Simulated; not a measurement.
## The Ta2NS2 MXene monolayer under a gate

Aim: charge, voltage and capacitance of the Ta2NS2 MXene monolayer in a field-effect set-up.

Method: plane-wave DFT, PBE-D3(BJ), built-in PAW.

## (1) The structure

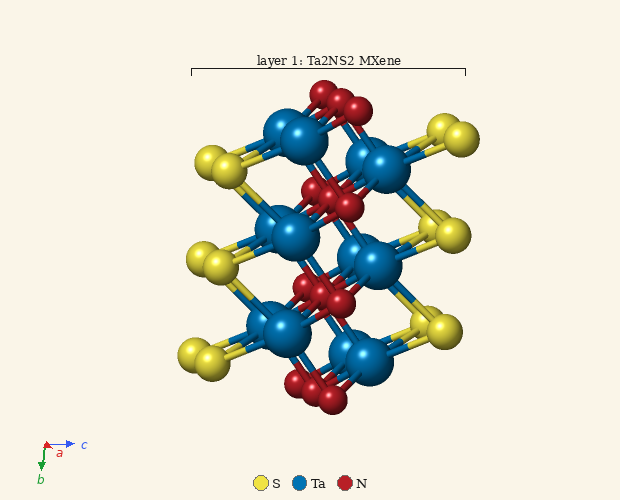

Start, viewed from the side, with the c axis across the page; sulfur yellow, tantalum blue, nitrogen red. 2×3×1 cells are drawn. Some periodic images of atoms are drawn too.

The cell holds 5 atoms: 2 S, 2 Ta and 1 N. Cell: a = 3.155 Å, b = 3.155 Å, c = 43.244 Å, α = 90.0°, β = 90.0°, γ = 120.0°. Vacuum lies along c.

## (2) Relaxation

The starting cell is a guess, so the in-plane lattice and the atoms are relaxed first, with the slab cut off from its images along the normal.

Contents of input.yaml:

```yaml
crystal:
  lattice:
    - [3.15458, 0.0, 0.0]
    - [-1.57729, 2.7319464183, 0.0]
    - [0.0, 0.0, 43.2441631042]
  atoms:
    - { symbol: S, position: [0.3333333333, 0.6666666667, 0.4289596253] }
    - { symbol: Ta, position: [0.6666666667, 0.3333333333, 0.471216619], spin: 1.0 }
    - { symbol: "N", position: [0.0, 0.0, 0.5] }
    - { symbol: Ta, position: [0.3333333333, 0.6666666667, 0.528783381], spin: 1.0 }
    - { symbol: S, position: [0.6666666667, 0.3333333333, 0.5710403747] }
  periodic: [true, true, false]
magnetization:
  spin_polarized: true
kpoints:
  mp_grid: { grid: [12, 12, 1] }
hamiltonian:
  xc: pbe
  dispersion: d3bj
scf:
  occupations: { method: fermi_dirac, width: 0.05 }
  convergence: { dr2_threshold: 1.0e-09 }
relax:
  f_tol: 0.004
  max_steps: 90
  cell: {}
output:
  write_potential: true
  write_density: true
  volumetric_format: npy
```

Run with:

```
dft run input.yaml --threads 4 --pin off --max-ram 12288MiB --backend cpu --events-out ev --progress --plain --runs-dir out
```

Numbers of over 12 decimals in the logs are rounded to 6 here.

The program printed:

```text
Warning: relax.cell: scf.convergence.dr2_threshold = 1e-9 eV is looser than the 1.91839896452e-10 eV advised for a relaxation that steers and ends on the stress (1e-10 eV for each atom of the cell: 5, times the square of relax.cell.stress_2d_tol = 0.05 N/m over 16.1 Å (the atoms' height at the walk's start and 5 Å past either face), 3.097e-2 GPa, over a crystal's default 0.05). What an SCF threshold leaves in a stress goes as its square root, and in the free energy as the threshold itself, and one threshold admits the most on a small cell: [figures from the program's tests cut] Set scf.convergence.dr2_threshold to 1.91839896452e-10 eV or tighter. [rest of the remark cut]
Engine: dft, aarch64-unknown-linux-gnu
Pseudopotentials: kind: paw
Pseudopotential: S, paw, valence charge 6, recommended cutoff 420 eV (normal), S.paw
Pseudopotential: Ta, paw, valence charge 13, recommended cutoff 420 eV (normal), Ta.paw
Pseudopotential: N, paw, valence charge 5, recommended cutoff 420 eV (normal), N.paw
Functional definition: PBE
  parameter kappa = 0.804
  parameter beta = 0.066725
  exchange = pbe_x(kappa = kappa, mu = beta*pi^2/3)
  correlation = pbe_c(beta = beta)
Crystal: 5 atoms, lattice volume = 372.684 Å³
Basis set: ecut = 420 eV, 7189 PW (Γ), exchange–correlation on 48×48×600 points (8 copies of the dense FFT grid, shifted against one another)
Bands: 28, of which v1, the nominal top of the filled ones, is band 22 counted from 1 (21 counted from 0)
Symmetry: 12 space group operations
Space group: P-3m1 (ITA 164), of the structure as read, at distance tolerance 7.2e-5 Å
Magnetic group: BNS 164.85 (UNI 1315), of the structure as read, at distance tolerance 7.2e-5 Å
k-points: 19 of 144
Non-local potential: S, projectors of the file, l = 0: 2, l = 1: 2, l = 2: 2
Non-local potential: Ta, projectors of the file, l = 0: 3, l = 1: 2, l = 2: 2, l = 3: 1
Non-local potential: N, projectors of the file, l = 0: 2, l = 1: 2, l = 2: 1
PAW form: soft (Blöchl's): semilocal exchange-correlation on the pseudo side does not see the compensation charge
PAW one-centre angular grid: S, 110 points (default); XC on 64 Gauss nodes
PAW one-centre angular grid: Ta, 590 points (default); XC on 64 Gauss nodes
PAW one-centre angular grid: N, 110 points (default); XC on 64 Gauss nodes
Initial density: superposition of atomic densities (neutral atoms: chi_scale 0, normalization atom)
Starting moments: Σ|m| = 2 μB on 2 of 5 sites
Initial wavefunctions: pseudopotential atomic-orbital guess
Functional: x = pbe(κ = 0.804, μ = 0.219515), c = pbe(β = 0.066725)
SCF iter   1: F=—  HF=-22060.555207 eV  |F-HF|=—  |Δ(HF+E_count)|=         —  Δρ=2.25e-2 (↑2.25e-2 ↓1.92e-2)  dr2=7.93e0  dr2_m=1.26e-1  M=0.713 μB ∫|m|=0.878 μB  β_m=0.30  ethr=3.10e-3  ⟨swp⟩=13.8  Hψ=8367  notcnv=0
Mixer restart at iter 1: flushing history
preconditioner: auto → LDOS  [metal: Δε(μ)=0.067 eV  Ē_g=9.483 eV  σ=0.050 eV  W_gap=0.32  n_scr=26 (ndim 8)  ℏωp=10.0 eV  f_vac=0.766  D(μ)=2.53/eV (n_scr^D=14)]
spin=Collinear: LDOS preconditioning applied to the charge; magnetization (m = ρ↑ − ρ↓) channel mixes plain (no charge-response kernel on spin).
SCF iter   2: F=—  HF=-22059.380122 eV  |F-HF|=—  |Δ(HF+E_count)|=    1.18e0  Δρ=1.54e-2 (↑1.54e-2 ↓1.29e-2)  dr2=3.67e0  dr2_m=8.10e-2  M=0.554 μB ∫|m|=0.737 μB  β_m=0.58  ethr=3.10e-3  ⟨swp⟩=3.0  Hψ=2261  notcnv=0  defer=36
SCF iter   3: F=—  HF=-22058.650404 eV  |F-HF|=—  |Δ(HF+E_count)|=   7.30e-1  Δρ=2.55e-3 (↑2.53e-3 ↓2.55e-3)  dr2=5.43e-2  dr2_m=8.15e-3  M=0.229 μB ∫|m|=0.363 μB  β_m=0.61  ethr=3.10e-3  ⟨swp⟩=5.1  Hψ=2946  notcnv=0  defer=36
SCF iter   4: F=—  HF=-22058.696132 eV  |F-HF|=—  |Δ(HF+E_count)|=         —  Δρ=1.84e-3 (↑1.84e-3 ↓1.56e-3)  dr2=4.86e-3  dr2_m=7.86e-3  M=0.071 μB ∫|m|=0.148 μB  β_m=0.61  ethr=1.26e-4  ⟨swp⟩=4.3  Hψ=2810  notcnv=0  defer=24
SCF iter   5: F=—  HF=-22058.700114 eV  |F-HF|=—  |Δ(HF+E_count)|=   3.98e-3  Δρ=8.19e-4 (↑8.19e-4 ↓7.35e-4)  dr2=4.70e-4  dr2_m=1.92e-3  M=0.038 μB ∫|m|=0.084 μB  β_m=0.81  ethr=1.13e-5  ⟨swp⟩=3.5  Hψ=2450  notcnv=0  defer=24
SCF iter   6: F=—  HF=-22058.701619 eV  |F-HF|=—  |Δ(HF+E_count)|=   1.50e-3  Δρ=1.84e-4 (↑1.24e-4 ↓1.84e-4)  dr2=9.01e-5  dr2_m=7.00e-5  M=0.007 μB ∫|m|=0.020 μB  β_m=0.83  ethr=1.09e-6  ⟨swp⟩=3.6  Hψ=2581  notcnv=0  defer=24
SCF iter   7: F=—  HF=-22058.701686 eV  |F-HF|=—  |Δ(HF+E_count)|=   6.73e-5  Δρ=4.57e-5 (↑4.57e-5 ↓4.02e-5)  dr2=4.83e-6  dr2_m=5.23e-6  M=0.001 μB ∫|m|=0.006 μB  β_m=0.84  ethr=2.10e-7  ⟨swp⟩=3.3  Hψ=2414  notcnv=0  defer=24
SCF iter   8: F=—  HF=-22058.701699 eV  |F-HF|=—  |Δ(HF+E_count)|=   1.24e-5  Δρ=1.17e-5 (↑1.17e-5 ↓9.94e-6)  dr2=6.17e-7  dr2_m=2.59e-7  M=0.000 μB ∫|m|=0.001 μB  β_m=0.85  ethr=1.12e-8  ⟨swp⟩=3.8  Hψ=2802  notcnv=0  defer=24
SCF iter   9: F=—  HF=-22058.701700 eV  |F-HF|=—  |Δ(HF+E_count)|=   9.62e-7  Δρ=2.78e-6 (↑2.42e-6 ↓2.78e-6)  dr2=3.19e-8  dr2_m=1.84e-8  M=-0.000 μB ∫|m|=0.000 μB  β_m=0.90  ethr=1.43e-9  ⟨swp⟩=3.1  Hψ=2376  notcnv=0  defer=24
SCF iter  10: F=—  HF=-22058.701700 eV  |F-HF|=—  |Δ(HF+E_count)|=   1.99e-7  Δρ=5.95e-7 (↑5.95e-7 ↓4.58e-7)  dr2=9.41e-10  dr2_m=7.85e-10  M=-0.000 μB ∫|m|=0.000 μB  β_m=0.95  ethr=7.43e-11  ⟨swp⟩=3.5  Hψ=2601  notcnv=0  defer=24
SCF iter  11: F=—  HF=-22058.701700 eV  |F-HF|=—  |Δ(HF+E_count)|=   2.11e-8  Δρ=1.31e-7 (↑1.14e-7 ↓1.31e-7)  dr2=4.77e-11  dr2_m=3.97e-11  M=-0.000 μB ∫|m|=0.000 μB  β_m=0.96  ethr=2.19e-12  ⟨swp⟩=4.2  Hψ=2965  notcnv=0  defer=24
SCF iter  12: F=-22058.701700 eV  HF=-22058.701700 eV  |F-HF|=1.16e-10  |Δ(HF+E_count)|=  3.31e-10  Δρ=3.62e-8 (↑2.08e-8 ↓3.62e-8)  dr2=3.19e-12  dr2_m=2.03e-12  M=-0.000 μB ∫|m|=0.000 μB  ethr=1.00e-12  ⟨swp⟩=9.3  Hψ=8379  notcnv=0
WARN: the starting moments were not kept: the SCF closed with an absolute magnetisation of 2.3e-6 μB, where they sum to 2 μB in size (2 sites). That is at most 0.1 of that sum. Measured as dr2_m measures the in/out step, that magnetisation stands 5.1e-13 eV from none, at or under the dr2_threshold of 1.0e-9 eV: it is no larger than a step whose dr2_m would equal this threshold. The system may hold no moment; this SCF [...]
SCF 1 converged in 12 iterations: F = -22058.701700 eV  dr2 = 3.19e-12
  greatest PAW one-centre occupation: 0.999 electrons in one spin orbital (limit 2), on the Ta atom at site 3 (counted from 0), in its partial waves of l = 0
[...]
relax step   6: F+E_penalty+E_count = -22059.49414648 eV  Δ(F+E_penalty+E_count) = -2.356e-5 eV  max|allowed force component| = 6.275e-4 eV/Å  Δτ_max = 0.0010 Å  P = +0.005 N/m  Ω = 403.285 Å³  energy of the carried Pulay correction = -5.984e-3 eV  fix = [c, alpha, beta]  reactions: c +0.000 N/m  (7 SCF iters, accepted)
[...]
relax step   7: F+E_penalty+E_count = -22059.50374182 eV  Δ(F+E_penalty+E_count) = -9.595e-3 eV  max|allowed force component| = 8.675e-4 eV/Å  Δτ_max = 0.0000 Å  P = +0.169 N/m  Ω = 403.285 Å³  fix = [c, alpha, beta]  reactions: c +0.000 N/m  stress off target by 1.69e-1 N/m on what of the cell is left free  SCF on the basis re-selected at this cell (its energy is not comparable with the rows above)  (7 SCF iters)
[...]
relax step   8: F+E_penalty+E_count = -22059.50370692 eV  Δ(F+E_penalty+E_count) = +3.490e-5 eV  max|allowed force component| = 3.863e-3 eV/Å  Δτ_max = 0.0017 Å  P = -0.002 N/m  Ω = 403.807 Å³  energy of the carried Pulay correction = -9.540e-5 eV  fix = [c, alpha, beta]  reactions: c -0.000 N/m  (8 SCF iters, accepted)
iter 1 solved again at ethr=2.26e-7 eV; its pass at ethr=3.10e-3 eV (dr2=9.72e-5 eV) is discarded
SCF iter   1: F=—  HF=-22059.503538 eV  |F-HF|=—  |Δ(HF+E_count)|=         —  Δρ=1.02e-5 (↑1.02e-5 ↓1.02e-5)  dr2=3.82e-8  dr2_m=1.82e-12  M=-0.000 μB ∫|m|=0.000 μB  β_m=0.65  ethr=2.26e-7  ⟨swp⟩=7.1  Hψ=14696  notcnv=0
eigensolver tolerance schedule: the retry pair's looser diagonalisation over-reported the residual by 2543.69 of it (diagonalisation noise at 0.23 of the residual, at the tolerance the schedule requests for it); recorded, not acted on — ethr = c·dr2/N_el stays at c = 1.0e-1
preconditioner: auto → Resta (q_TF=auto, 1.878 Å⁻¹)  ε∞=2.1  [insulator: Δε(μ)=0.179 eV  Ē_g=9.003 eV  σ=0.050 eV  W_gap=0.61  n_scr=24 (ndim 8)  ℏωp=9.6 eV  f_vac=0.787  D(μ)=1.11/eV (n_scr^D=8)  ε∞_Penn≈2.1  vacuum switching on, ρ_ref=5.9e-3 e/Å³]
spin=Collinear: Resta preconditioning applied to the charge; magnetization (m = ρ↑ − ρ↓) channel mixes plain (no charge-response kernel on spin).
SCF iter   2: F=—  HF=-22059.503705 eV  |F-HF|=—  |Δ(HF+E_count)|=   1.67e-4  Δρ=3.59e-6 (↑3.59e-6 ↓3.59e-6)  dr2=7.18e-9  dr2_m=5.97e-13  M=-0.000 μB ∫|m|=0.000 μB  β_m=0.61  ethr=8.88e-11  ⟨swp⟩=5.7  Hψ=3970  notcnv=0
SCF iter   3: F=—  HF=-22059.503803 eV  |F-HF|=—  |Δ(HF+E_count)|=   9.76e-5  Δρ=8.21e-7 (↑8.17e-7 ↓8.21e-7)  dr2=1.08e-8  dr2_m=9.94e-14  M=-0.000 μB ∫|m|=0.000 μB  β_m=0.47  ethr=1.67e-11  ⟨swp⟩=4.9  Hψ=2616  notcnv=0
SCF iter   4: F=—  HF=-22059.503813 eV  |F-HF|=—  |Δ(HF+E_count)|=   9.84e-6  Δρ=1.41e-7 (↑1.41e-7 ↓1.41e-7)  dr2=2.02e-10  dr2_m=5.46e-14  M=-0.000 μB ∫|m|=0.000 μB  β_m=0.49  ethr=1.67e-11  ⟨swp⟩=3.1  Hψ=1646  notcnv=0
SCF iter   5: F=-22059.503814 eV  HF=-22059.503814 eV  |F-HF|=1.58e-7  |Δ(HF+E_count)|=   9.98e-7  Δρ=5.40e-8 (↑5.40e-8 ↓5.12e-8)  dr2=4.26e-11  dr2_m=2.32e-14  M=-0.000 μB ∫|m|=0.000 μB  ethr=1.00e-12  ⟨swp⟩=14.1  Hψ=9736  notcnv=0
the starting moments were not kept: the SCF closed with an absolute magnetisation of 2.1e-7 μB, where they sum to 2 μB in size (2 sites). That is at most 0.1 of that sum. Measured as dr2_m measures the in/out step, that magnetisation stands 6.0e-15 eV from none, at or under the dr2_threshold of 1.0e-9 eV: it is no larger than a step whose dr2_m would equal this threshold.
SCF 9 converged in 5 iterations: F = -22059.503814 eV  dr2 = 4.26e-11
relax step   9: F+E_penalty+E_count = -22059.50381380 eV  Δ(F+E_penalty+E_count) = -1.069e-4 eV  max|allowed force component| = 3.867e-3 eV/Å  Δτ_max = 0.0000 Å  P = -0.002 N/m  Ω = 403.807 Å³  fix = [c, alpha, beta]  reactions: c -0.000 N/m  stress off target by 1.90e-3 N/m on what of the cell is left free  SCF on the basis re-selected at this cell (its energy is not comparable with the rows above)  (5 SCF iters)
basis re-selected at this cell: Δ(F+E_penalty+E_count) = -1.069e-4 eV, ΔP = +0.001 N/m vs the last step (what re-selecting the basis moved, of the pressure what is left beyond the Pulay correction that the steps carried, after the strain that the cell walked since its last selection, with what the two solves' SCF thresholds leave and, on support functions, any second-order correction that the steps lacked; it is no m [...]
WARN: The output density's exchange-correlation potential varies sharply where the density is thin. Do not read a vacuum level from v_tot or v_xc, or from such a field of the output density. On a cell that repeats whose density bears no net charge and no dipole along the vacuum's axis use v_es (v_loc + v_h of the components); under efield.dipole_correction with no amplitude use v_es + v_field, which holds any externa [...]
SCF converged after 5 iterations
Magnetization: -0.0000 μB (21.5000 up, 21.5000 down)
Absolute magnetization: 0.0000 μB (∫|ρ↑−ρ↓|, with the PAW one-centre terms)
Spin contamination: 0.0000 ħ² per cell (⟨S²⟩ above its minimum at these occupations)
Per-site moments (μB) at R_I (Å): [(1.5819820415344403e-8, 1.020684), (-2.2367696496763553e-8, 0.912191), (5.370060141762329e-8, 0.912191), (-2.236769651444507e-8, 0.912191), (1.5819820387354514e-8, 1.020684)]
Free energy (F): -22059.503814 eV
Harris-Foulkes:  -22059.503814 eV  (|F-HF|=1.58e-7)
Internal energy: -22059.494337 eV  (E = F + TS)
E sigma→0 (E₀):  -22059.499075 eV
Entropy (-TS):   -0.009477 eV (-1.895 meV/atom)
Fermi energy:    -5.047212 eV
--- Per-component energies (eV) ---
  E_band       = -1100.077805
  E_kinetic    = 1080.877105
  E_local      = -158976.658301  (includes V_loc(G=0)·N_el)
  E_nonlocal   = 131.470010
  E_hartree    = 78791.261087
  E_xc         = -693.685441
  E_vxc        = -662.678882  (∫ρ·V_xc dr)
  E_paw        = -18121.461757  (= ΣΔE_a)
  E_vpaw       = -255.611895  (= ΣTr[D̂ρ^β])
  E_aug_tail   = 0.000390  (compensation charges beyond the density's cutoff)
  E_ewald      = 75730.428027
  E_disp       = -1.725456  (pairwise vdW)
  E_smearing   = -0.009477  (= −TS)
  E_closure    = 0.000000  (closes the sum)
  Σ components = -22059.503814   (vs F -22059.503814, Δ=0.00e0)
--- Forces (eV/Å), atoms counted from 1 ---
  atom   1  S     -0.00000000     0.00000000    -0.00291566
  atom   2  Ta     0.00000000    -0.00000000     0.00386707
  atom   3  N      0.00000000     0.00000000     0.00000000
  atom   4  Ta    -0.00000000     0.00000000    -0.00386707
  atom   5  S      0.00000000    -0.00000000     0.00291566
  max |Σ_I F_I| component: 8.10e-18 eV/Å
--- 2D stress c σ (N/m, compression-positive) ---
       -0.001904       0.000000      -0.000000
        0.000000      -0.001904      -0.000000
       -0.000000      -0.000000      -0.000000
  P = ½ c Tr σ = -0.0019 N/m
--- Band table (eV; the first three rows and the last of 38) ---
  k-point 0 ↑: bands = [... 18 lower, -6.4456, -6.4456, -6.1849, -6.1849, -5.4313, -4.3934, -3.6326, -3.6326, ... 2 higher]
  k-point 1 ↑: bands = [... 18 lower, -7.1947, -6.9693, -6.2017, -5.6734, -5.1880, -4.0960, -3.6418, -3.5065, ... 2 higher]
  k-point 2 ↑: bands = [... 18 lower, -7.4647, -7.3068, -6.7699, -5.2409, -4.7980, -3.8590, -3.2466, -3.0298, ... 2 higher]
  k-point 18 ↓: bands = [... 18 lower, -8.9372, -8.9372, -5.2245, -5.2245, -4.5504, -2.5016, -2.5016, -2.1052, ... 2 higher]
  the weakly bound empty levels are not read free of the cell's end (no_gap_told)
--- Relaxed structure (7 steps of the walk, 7 accepted, 2 SCFs on fresh bases) ---
  F+E_penalty+E_count = -22059.50381380 eV   max|allowed force component| = 3.867e-3 eV/Å   (the final SCF, on the basis selected at the relaxed cell)
  cell:  # Å, volume = 403.8072 Å³
    - [3.283658, 0.0, 0]
    - [-1.641829, 2.843732, 0]
    - [0, 0, 43.2441631042]
  atoms:
    - { symbol: S, position: [0.333333, 0.666667, 0.436904] }
    - { symbol: Ta, position: [0.666667, 0.333333, 0.473674] }
    - { symbol: N, position: [0, 0, 0.500000] }
    - { symbol: Ta, position: [0.333333, 0.666667, 0.526326] }
    - { symbol: S, position: [0.666667, 0.333333, 0.563096] }
```

Run time: 84 s. Hardware: 4 threads of Arm Neoverse V2, shared host; peak memory 0.98 GiB.

The steps of the relaxation:

```
step  energy less that of the first step (eV)  largest force component (eV/Å)  volume (Å³)
   1                                   0.0000                          2.4017       372.68
   2                                  -0.5279                          0.9206       376.64
   3                                  -0.7461                          0.9793       406.68
   4                                  -0.7898                          0.1718       401.34
   5                                  -0.7924                          0.0129       403.34
   6                                  -0.7924                          0.0006       403.28
  7*                                  -0.8020                          0.0009       403.28
   8                                  -0.8020                          0.0039       403.81
  9*                                  -0.8021                          0.0039       403.81
```

Relaxation steps marked * repeat the geometry before them on a plane-wave basis chosen anew for their cell, so energy and pressure can jump there.

Forces are held to the 12 operations that the run works with; a distortion that breaks them can't arise in this run.

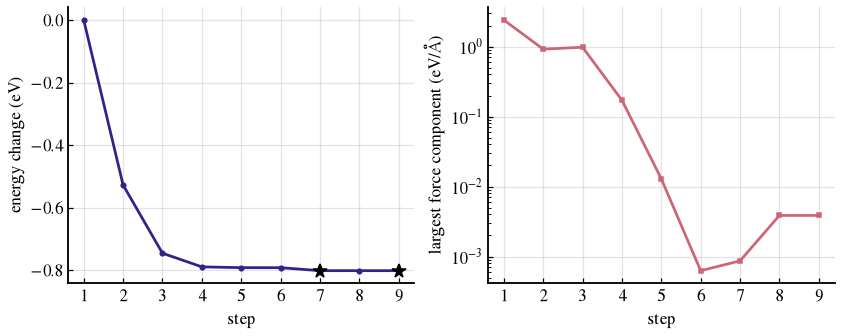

Energy and largest force along the relaxation. Stars mark steps on a basis chosen anew.

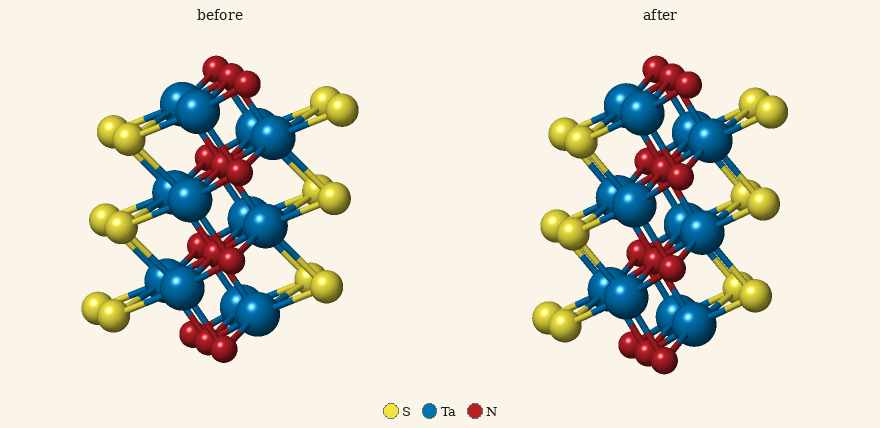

Before and after, at one scale.

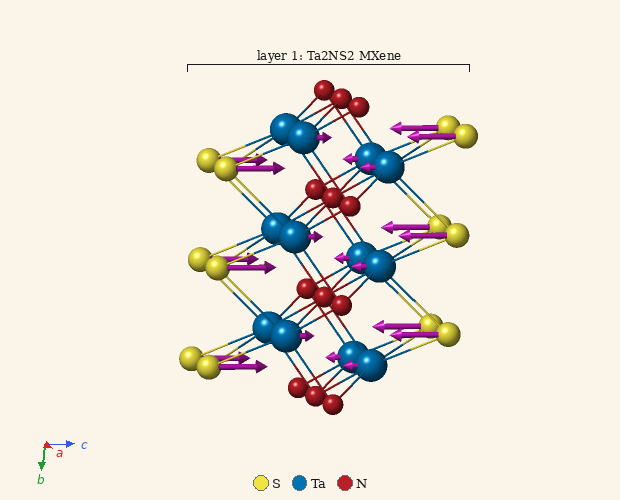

Displacements in the relaxation, exaggerated, measured against the changing cell; the longest in the cell stands for 0.34 Å. 2×3×1 cells are drawn. Some periodic images of atoms are drawn too.

```
cell as run  before  after  change
      a (Å)   3.155  3.284  +4.1 %
      b (Å)   3.155  3.284  +4.1 %
```

The atoms that moved most (Å, along periodic axes as changes of fractional coordinates times the final cell, across vacuum about the mean position):

```
atom     dx     dy      dz  length
  S5  0.000  0.000  -0.344   0.344
  S1  0.000  0.000   0.344   0.344
 Ta4  0.000  0.000  -0.106   0.106
 Ta2  0.000  0.000   0.106   0.106
```

The relaxed structure:

```xyz
5
Lattice="3.2837 0.0000 0.0000 -1.6418 2.8437 0.0000 0.0000 0.0000 43.2442" Properties=species:S:1:pos:R:3
S     0.0000    1.8958   18.8935
Ta    1.6418    0.9479   20.4836
N     0.0000    0.0000   21.6221
Ta    0.0000    1.8958   22.7605
S     1.6418    0.9479   24.3506
```

This step gave:

```
energy at zero smearing : -22059.4991 eV
```

The lattice constant a goes from 3.155 to 3.284 Å.

(Part 1 of 4 ends here.)

[Logs are printed without paths, hosts, clocks, repeated set-up lines and the standing remarks that a program may print on its own settings, such as how far it seeks lower states.]

[Hosts, paths, dates, database ids (printed as entryN), source tags and the programs' standing remarks are cut or masked in the printed files.]

[Maps of the electrostatic potential energy from the program leave out the sawtooth potential of an applied field or a dipole correction, so their vacuum need not be flat; planar profiles and work functions include it.]
